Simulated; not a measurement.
```csv
atom,x (Å),y (Å),z (Å)
Si,-1.5449,0.6542,-0.1813
C,1.8288,-1.7196,0.2004
H,-1.7193,-0.8222,-0.1049
H,-2.8727,1.2556,-0.4872
C,-0.3071,1.0981,-1.5126
H,0.7735,-1.7774,0.4661
As,-0.8472,1.5713,1.8877
H,1.9369,-1.8039,-0.8808
H,2.3692,-2.5336,0.6827
H,2.2387,-0.7668,0.5356
H,0.6709,0.6654,-1.2921
H,-0.1931,2.1817,-1.5881
H,-0.6349,0.7202,-2.4840
H,-1.8987,0.7912,2.6639
H,0.2002,0.4858,2.0948
```

The product side of a reaction path; geometry: PBE0-D4/def2-TZVP.

Theory: RKS PBE0-D4/def2-TZVPP.

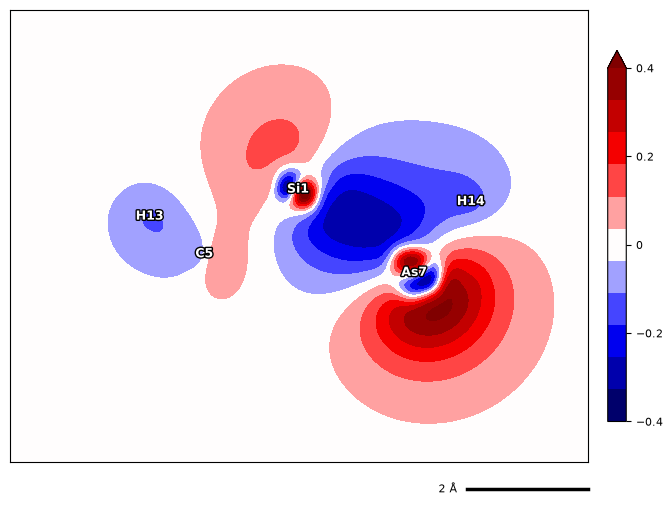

CH7AsSi···CH4. The HOMO on the plane of atoms Si1, C5 and H13 (values in Å⁻³ᐟ²; the overall sign is arbitrary).

Describe this orbital and give its energy.

Answer. Its weight (Hirshfeld) is mainly on As7 (about 70 %) and Si1 (about 15 %); largely a lone pair of As7. Its energy is −7.28 eV.

Timing: the PBE0-D4/def2-TZVPP run behind this (15 atoms in its input) took 2.9 s on 8 threads of Arm Neoverse V2. The host was shared, so the time is rough. The program was a development build.
